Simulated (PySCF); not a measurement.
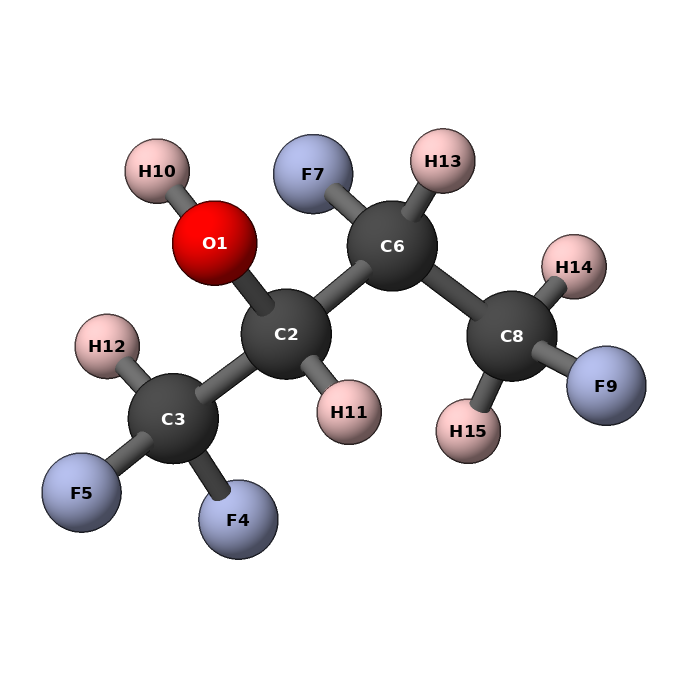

Computed geometry: GFN2-xTB optimisation. No frequency run is at hand to confirm it as a minimum. Properties computed with GIAO PBE0/pcSseg-1 NMR shielding, non-relativistic, gas phase (PySCF 2.14.0). Principal shieldings σ11 ≤ σ22 ≤ σ33, span Ω = σ33 − σ11, skew κ = 3(σiso − σ22)/Ω.

**Which F atom has the most anisotropic shielding?**

F5, with a span of 197 ppm.

Give the shielding tensors of the F atoms.

```csv
atom,σ11,σ22,σ33,σiso,Ω,κ
F4,226.1,333.8,390.4,316.8,164.3,−0.31
F5,206.9,340.4,403.6,317.0,196.7,−0.36
F7,402.1,423.9,451.7,425.9,49.6,0.12
F9,409.8,440.7,478.1,442.9,68.3,0.10
```

Shieldings and span in ppm.

Run time: the PBE0/pcSseg-1 NMR shielding run behind this (15 atoms in its input) took 37 s (wall time) on one thread of Intel Xeon Platinum 8488C, with a peak memory of 0.88 GiB. The host was shared with other jobs, which can slow a run.
